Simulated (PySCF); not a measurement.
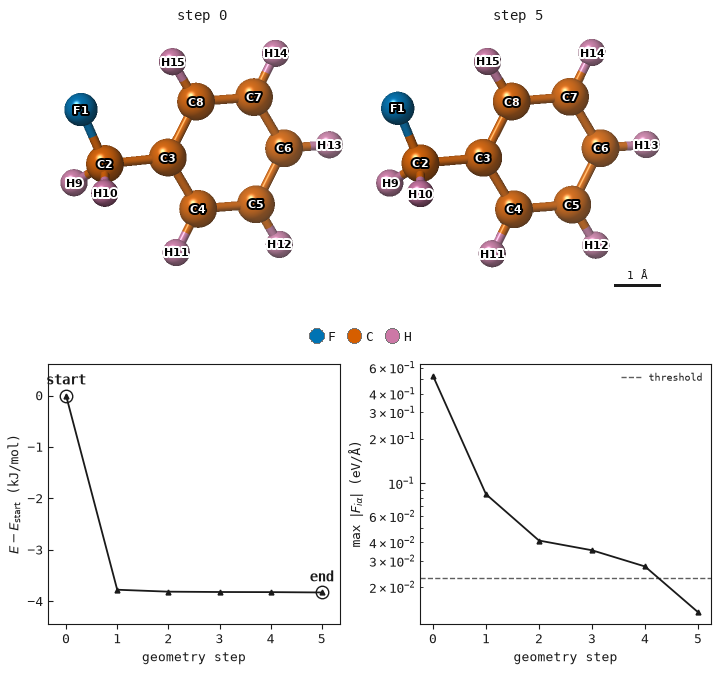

First and last geometry of a relaxation of C7H7F, with the history of the run. The picture is a ball-and-stick view, seen at a tilt.

The start comes from GFN2-xTB.

Computed with PySCF 2.14.0, density-fitted response routines, PBE0-D3(BJ)/def2-SVP geometry optimisation, gas phase. 

What do the curves and the structures tell?

Answer. It converged. After 5 geometry steps the energy has fallen by 3.83 kJ/mol. Largest force component: 0.53 eV/Å at the start, 0.014 eV/Å at the end. The atom that moves furthest after the best rigid fit is F1 (0.032 Å). By element the largest moves are F 0.032 Å, H 0.027 Å, C 0.020 Å. Among the contacts that change: C4–H11 1.081 → 1.094 Å, C4–C5 1.382 → 1.392 Å, C3–C4 1.390 → 1.399 Å, C3–C8 1.387 → 1.395 Å.

The PBE0-D3(BJ)/def2-SVP geometry optimisation behind this (15 atoms in its input) took 82 s of wall time on one thread (processor not recorded).
